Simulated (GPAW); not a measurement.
# Across a slab of CaS

CaS in the cubic space group Fm3̄m, a = 5.718 Å. An unrelaxed 11.4 Å thick slab with its faces normal to [001] was run with PBE in GPAW. The curves are averages over planes parallel to the faces: above, the electron density less that of free spherical atoms; below, what this does to the electrostatic potential. Grey lines mark the atomic planes; the vacuum lies on both sides.

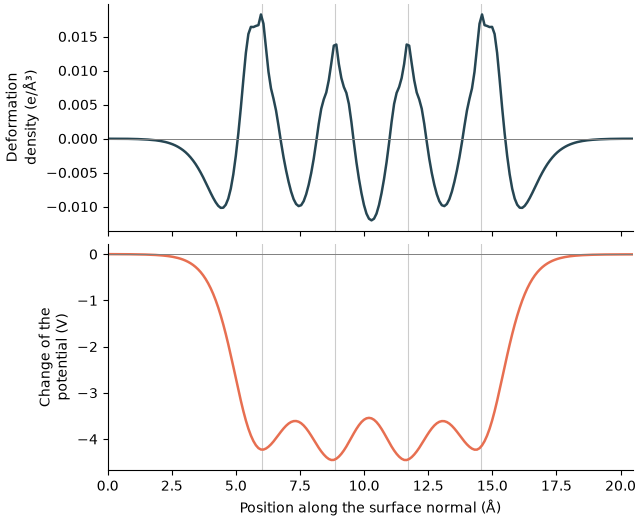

Averaged over the slab the potential changes by −3.91 V. Superposed free atoms alone have a mean inner potential of 14.85 V, so the slab comes to 10.94 V. Free atoms have wide outer clouds; in the solid these are drawn in, which lowers the mean potential. An electron wave that passes through is shifted in phase by this potential, which is how electron holography measures it.

Values given without a source come from calculations.

Run times and hardware (GPAW, PBE, CaS, cutoff 450 eV), all on 4 MPI ranks of Arm Neoverse V1, shared host:

| run | atoms | k-mesh | wall time |
| --- | --- | --- | --- |
| SCF and density | 2 | 6×6×6 | 4.6 s |
| slab of the crystal | – | 3×3×1 | 32 s |
